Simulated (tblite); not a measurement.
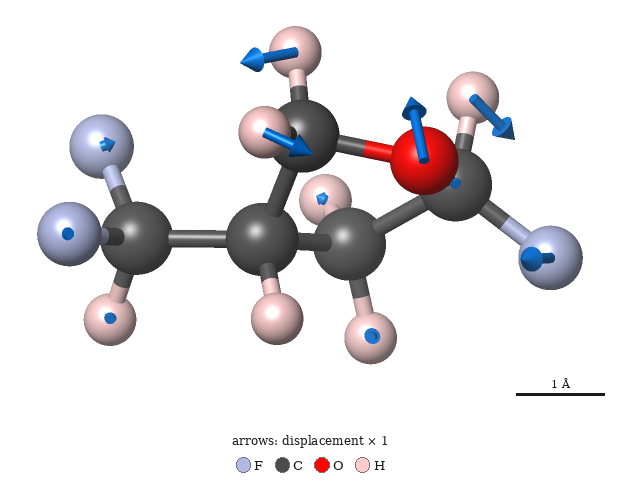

This is a relaxation of C₅H₇F₃O. The starting structure is drawn; blue arrows show the displacements, at their true length. The two geometries are superimposed by the best rigid fit.

Style: ball-and-stick. Shown from a free direction.

The calculation used GFN2-xTB geometry optimisation, gas phase in tblite 0.8.0. 

What happened in the run?

The energy falls by 14.2 kcal/mol in 60 geometry steps. The O atom moves most after the best rigid fit: 0.95 Å. By element the largest moves are O 0.95 Å, H 0.82 Å, F 0.72 Å, C 0.09 Å. Among the contacts that change: C–C 1.470 → 1.534 Å, C–F 1.405 → 1.355 Å, C–O 1.413 → 1.366 Å, C–C 1.501 → 1.545 Å. Bond angles that change, for instance: F–C–H 114.1° → 105.5°, C–C–O 100.0° → 107.0°, C–O–C 103.7° → 109.7°.

The GFN2-xTB geometry optimisation behind this (16 atoms in its input) took 0.35 s of wall time on one thread of Arm Neoverse V1, with a peak memory of 0.18 GiB. The host was shared with other jobs, which can slow a run.
